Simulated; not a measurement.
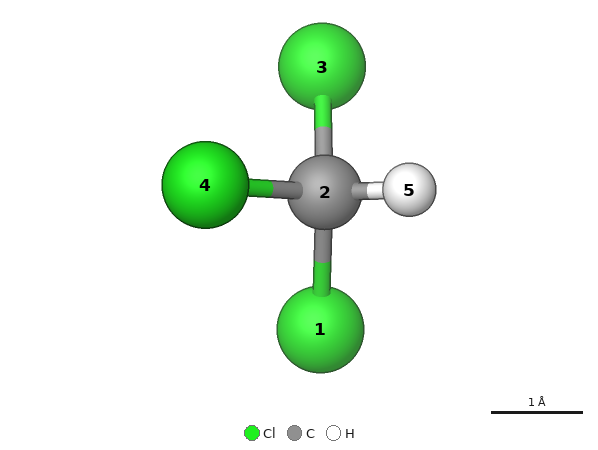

The atoms are numbered. Computed geometry: PBE0-D4/def2-TZVP optimisation. No frequency run is at hand to confirm it as a minimum.

What are the angles Cl1–C2–Cl3, Cl1–C2–H5?

| angle | degrees |
| --- | --- |
| Cl1–C2–Cl3 | 111.2 |
| Cl1–C2–H5 | 107.7 |

Run time: the PBE0-D4/def2-TZVP relaxation behind this (5 atoms in its input) took 17 s of wall time on 2 threads of Arm Neoverse V1. The host was shared, so the time is rough. The program was a development build.
